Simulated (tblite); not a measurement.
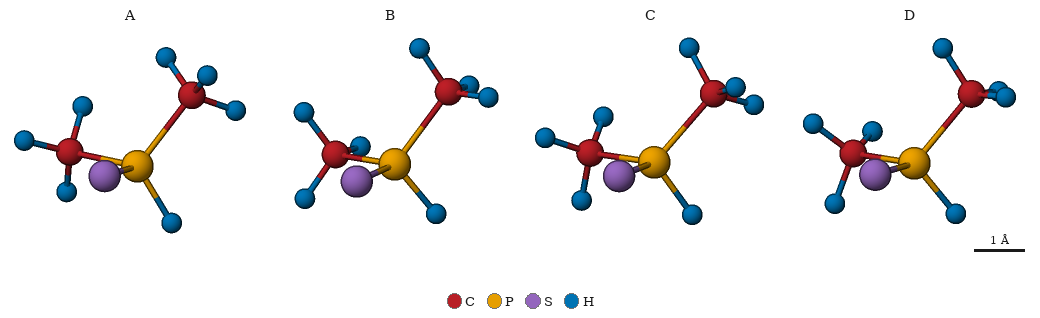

4 geometries from one relaxation of C2H7PS, in shuffled order. The picture is a ball-and-stick view, seen from a free direction.

These are results of GFN2-xTB geometry optimisation, gas phase (tblite), not measurements. 

### Put them in the order of the run, from the start to the converged end.

A, C, D, B. They are steps 0, 30, 40, 91, at +37.8 kcal/mol, +2.46 kcal/mol, +1.38 kcal/mol relative to the last. The energy falls by 37.8 kcal/mol in 91 geometry steps. The largest move after the best rigid fit is that of an H atom, 1.02 Å. Largest moves by element: H 1.02 Å, S 0.28 Å, C 0.19 Å, P 0.07 Å. Some distances before and after: P–S 1.717 → 1.931 Å, C–H 1.128 → 1.087 Å, C–P 1.815 → 1.831 Å, H–P 1.387 → 1.401 Å. Bond angles that change, for instance: C–P–H 109.8° → 101.4°, C–P–H 109.4° → 101.4°, H–C–H 116.2° → 108.5°. Groups turn about C–P by about 55°, C–P by about 45°.

Run time: the GFN2-xTB geometry optimisation behind this (11 atoms in its input) took 0.35 s on one thread of Arm Neoverse V1, with a peak memory of 0.18 GiB. The host was shared, so the time is rough.
